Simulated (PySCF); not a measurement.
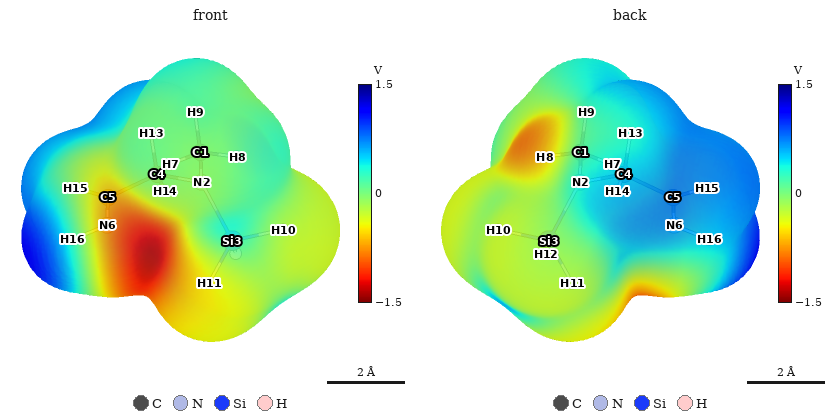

Figure. C$_{3}$H$_{10}$N$_{2}$Si. The electrostatic potential painted on the density surface at 0.001 e/bohr³, seen from the front and from behind; red is negative and blue positive.

Geometry: GFN2-xTB.

Computed with PySCF 2.14.0, B3LYP/def2-SVPD, SCF density, gas phase.

```xyz
16

C    -0.8634   -1.2778    0.6718
N    -0.7551   -0.1189   -0.1821
Si   -1.2139    1.4312    0.4159
C     0.3041   -0.2287   -1.1444
C     1.6987   -0.1055   -0.6043
N     1.9126    0.1805    0.5958
H     0.0078   -1.3907    1.3237
H    -1.7512   -1.1827    1.2924
H    -0.9593   -2.1795    0.0590
H    -2.5491    1.2174    0.9798
H    -0.3531    2.0654    1.4197
H    -1.2651    2.2729   -0.7834
H     0.2306   -1.1949   -1.6654
H     0.1809    0.5558   -1.8991
H     2.4783   -0.2863   -1.3618
H     2.8895    0.2508    0.8710
```

Describe the electrostatic potential map.

The most negative region (about −1.3 V) lies over N6, the most positive (about +1.1 V) over H16. N6 is a likely acceptor of a hydrogen bond.

Timing: the TDDFT B3LYP/def2-SVPD run behind this (16 atoms in its input) took 66 s (wall time) on one thread of Arm Neoverse N1, with a peak memory of 0.83 GiB. The host was shared, so the time is rough.
